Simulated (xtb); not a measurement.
SiPNH₇ (charge +1): energy and gradient calculation

SiPNH₇, charge +1, computed with GFN-FF (xtb 6.7.1).

The geometry comes from this level: GFN2-xTB.

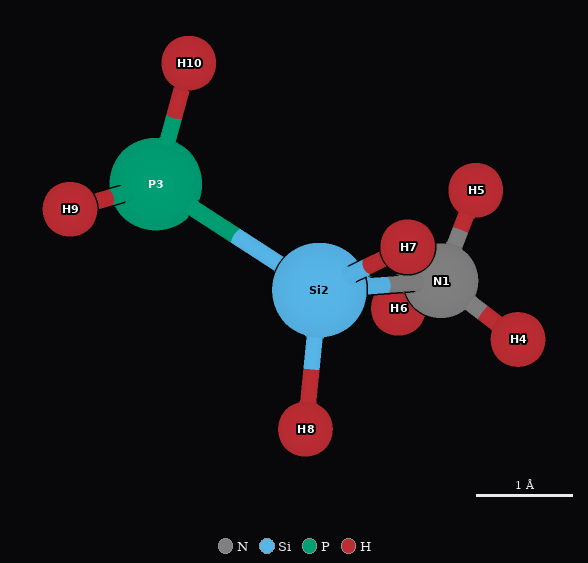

*The structure as given in the input (ball-and-stick view, seen at a tilt; atoms are numbered from 1 in the order of the input).*

Bond lengths as drawn: H–N 1.02 Å, H–P 1.39 to 1.40 Å, H–Si 1.46 Å, N–Si 1.97 Å and P–Si 2.22 Å.

## Input (struc.tmol)
```
$coord
     -1.918865701467      1.371997858262     -1.405975133983  n
      0.022317665532     -1.500593721043     -0.067841167874  si
      2.297396741491      0.497092457083      2.833039611516  p
     -3.343889274787      0.782743458081     -2.563583563406  h
     -0.822068658735      2.586600427604     -2.425576864525  h
     -2.721507975641      2.391372821669      0.022223179226  h
      0.863151304684     -2.504831978191     -2.499616334087  h
     -2.114395663583     -2.943021671970      0.906237060326  h
      3.344097144660     -1.666908517271      3.892552357810  h
      4.393802212367      0.985511071254      1.308540854997  h
$end
```

## File xtb.inp
```
$chrg 1
$spin 0
$end
```

Run on 1 thread of Intel Xeon (Sapphire Rapids), 64 GiB of memory available, shared host.

Launch command:
```bash
xtb struc.tmol -I xtb.inp --gfnff --grad > run.log
```

## Log
```
* xtb version 6.7.1
   ID    Z sym.   atoms
    1    7 n      1
    2   14 si     2
    3   15 p      3
    4    1 h      4-10

           -------------------------------------------------
          |                Calculation Setup                |
           -------------------------------------------------

          program call               : xtb struc.tmol -I xtb.inp --gfnff --grad
          coordinate file            : struc.tmol
          omp threads                :                     1

          ==================== Thresholds ====================
          CN  :   150.00000
          rep :   500.00000
          disp:  2500.00000
          HB1 :   250.00000
          HB2 :   450.00000

          Pauling EN used:
          Z : 1  EN :  2.20
          Z : 7  EN :  3.04
          Z :14  EN :  1.90
          Z :15  EN :  2.19
          electric field strengths (au): 0.000

           -------------------------------------------------
          |           Force Field Initialization            |
           -------------------------------------------------

          distances ...
          ----------------------------------------
          generating topology and atomic info file ...
          pair mat ...
          computing topology distances matrix with Floyd-Warshall algo ...
          making topology EEQ charges ...
          #fragments for EEQ constrain: 1
          ----------------------------------------
          generating topology and atomic info file ...
          pair mat ...
          computing topology distances matrix with Floyd-Warshall algo ...
          making topology EEQ charges ...
          #fragments for EEQ constrain: 1
          rings ...
          # BATM   42
          # H in HB   7

  atom   neighbors  erfCN metchar sp-hybrid imet pi  qest     coordinates
    1  n       4    3.46   0.00         3    0    0  -0.346   -1.918866    1.371998   -1.405975
    2  si      4    3.44   0.05         3    0    0   0.181    0.022318   -1.500594   -0.067841
    3  p       3    2.78   0.00         3    0    0   0.085    2.297397    0.497092    2.833040
    4  h       1    0.98   0.00         0    0    0   0.213   -3.343889    0.782743   -2.563584
    5  h       1    0.98   0.00         0    0    0   0.213   -0.822069    2.586600   -2.425577
    6  h       1    0.98   0.00         0    0    0   0.213   -2.721508    2.391373    0.022223
    7  h       1    0.96   0.01         0    0    0   0.099    0.863151   -2.504832   -2.499616
    8  h       1    0.96   0.01         0    0    0   0.099   -2.114396   -2.943022    0.906237
    9  h       1    0.98   0.00         0    0    0   0.121    3.344097   -1.666909    3.892552
   10  h       1    0.98   0.00         0    0    0   0.121    4.393802    0.985511    1.308541

          #atoms :   10
          #bonds :   9
          #angl  :   15
          #tors  :   15
          #nmol  :   1
          #optfrag :   1
           -------------------------------------------------
          |                   G F N - F F                   |
          |          A general generic force-field          |
          |                  Version 1.0.3                  |
           -------------------------------------------------
          Number of HB bonds (bound hydrogen)     96
          Number of HB bonds (unbound hydrogen)   30
          Number of XB bonds                      0

 E+G (total)                   0 d,  0 h,  0 min,  0.000 sec
 distance/D3 list               ...        0 min,  0.000 sec (  0.861%)
 non bonded repulsion           ...        0 min,  0.000 sec ( 14.768%)
 dCN                            ...        0 min,  0.000 sec (  4.561%)
 EEQ energy and q               ...        0 min,  0.000 sec ( 10.264%)
 D3                             ...        0 min,  0.000 sec ( 10.954%)
 EEQ gradient                   ...        0 min,  0.000 sec (  5.267%)
 bonds                          ...        0 min,  0.000 sec (  8.530%)
 bend and torsion               ...        0 min,  0.000 sec ( 11.984%)
 bonded ATM                     ...        0 min,  0.000 sec (  5.770%)
 HB/XB (incl list setup)        ...        0 min,  0.000 sec ( 21.736%)

         :::::::::::::::::::::::::::::::::::::::::::::::::::::
         ::                     SUMMARY                     ::
         :::::::::::::::::::::::::::::::::::::::::::::::::::::
         :: total energy               0.291918466741 Eh    ::
         :: gradient norm              0.072414733072 Eh/a0 ::
         ::.................................................::
         :: bond energy               -1.103438033764 Eh    ::
         :: angle energy               0.018751048180 Eh    ::
         :: torsion energy             0.000083155342 Eh    ::
         :: repulsion energy           0.043946979853 Eh    ::
         :: electrostat energy         1.336498784279 Eh    ::
         :: dispersion energy         -0.003902070837 Eh    ::
         :: HB energy                 -0.000000128842 Eh    ::
         :: XB energy                  0.000000000000 Eh    ::
         :: bonded atm energy         -0.000021267470 Eh    ::
         :: external energy            0.000000000000 Eh    ::
         :: add. restraining           0.000000000000 Eh    ::
         :: total charge               1.000000000000 e     ::
         :::::::::::::::::::::::::::::::::::::::::::::::::::::

           -------------------------------------------------
          |                Property Printout                |
           -------------------------------------------------

molecular dipole:
                 x           y           z       tot (Debye)
 q only:        0.216      -0.117       0.177       0.770

           -------------------------------------------------
          | TOTAL ENERGY                0.291918466741 Eh   |
          | GRADIENT NORM               0.072414733072 Eh/α |
           -------------------------------------------------
########################################################################
[WARNING] Runtime exception occurred
-1- gfnff_setup: Could not read topology file.
########################################################################

------------------------------------------------------------------------
------------------------------------------------------------------------
 total:
 *  cpu-time:     0 d,  0 h,  0 min,  0.002 sec
 * ratio c/w:     0.999 speedup
 SCF:
 *  cpu-time:     0 d,  0 h,  0 min,  0.000 sec
 * ratio c/w:     0.995 speedup
```

## Standard error
```
normal termination of xtb
```

## Key numbers

| quantity | value |
| --- | --- |
| outcome | converged |
| total energy | 0.291918 hartree |
| dispersion energy | −0.003902 hartree |
| largest force | 2.749 eV/Å |
| peak memory | 0.07 GiB |
